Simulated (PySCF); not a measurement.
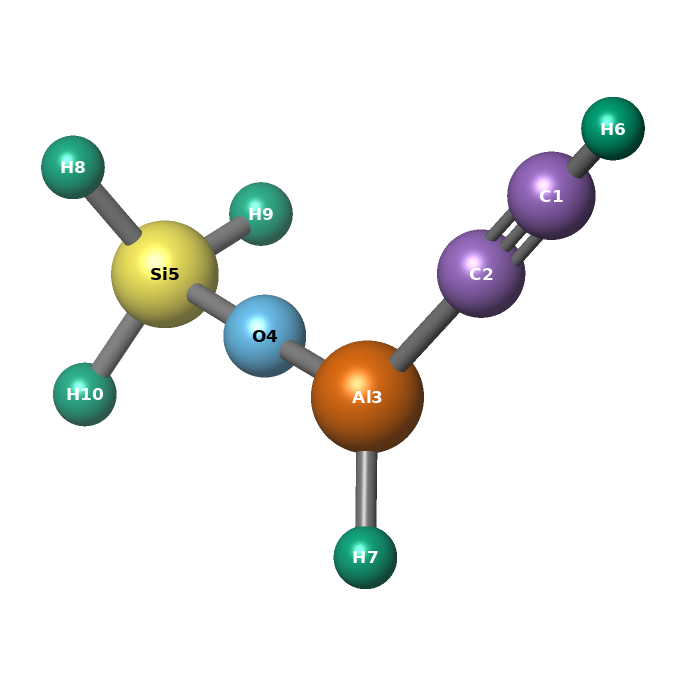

The geometry was computed by an optimisation with GFN2-xTB. No frequency run is at hand to confirm it as a minimum. Method: delta-SCF UKS SCAN, pcX-2 on the ionised atom, pcseg-1 elsewhere, spin-free X2C (PySCF 2.14.0).

Give the core-electron binding energies (to vacuum; p and d levels without spin–orbit splitting) of C1 1s, C2 1s, Al3 1s, Al3 2p, O4 1s, Si5 1s, Si5 2p.

```json
{"atom": "C1", "level": "1s", "binding energy (eV)": "290.5"}
{"atom": "C2", "level": "1s", "binding energy (eV)": "290.0"}
{"atom": "Al3", "level": "1s", "binding energy (eV)": "1567.5"}
{"atom": "Al3", "level": "2p", "binding energy (eV)": "81.0"}
{"atom": "O4", "level": "1s", "binding energy (eV)": "537.4"}
{"atom": "Si5", "level": "1s", "binding energy (eV)": "1847.2"}
{"atom": "Si5", "level": "2p", "binding energy (eV)": "107.5"}
```

The geometry is semi-empirical. Around Al, Si such bond lengths and angles can be off by a tenth of an ångström or more and by several degrees, and values that hang on the shape move with them.

The PySCF run behind this (10 atoms in its input) took 33 s of wall time on one thread (processor not recorded).
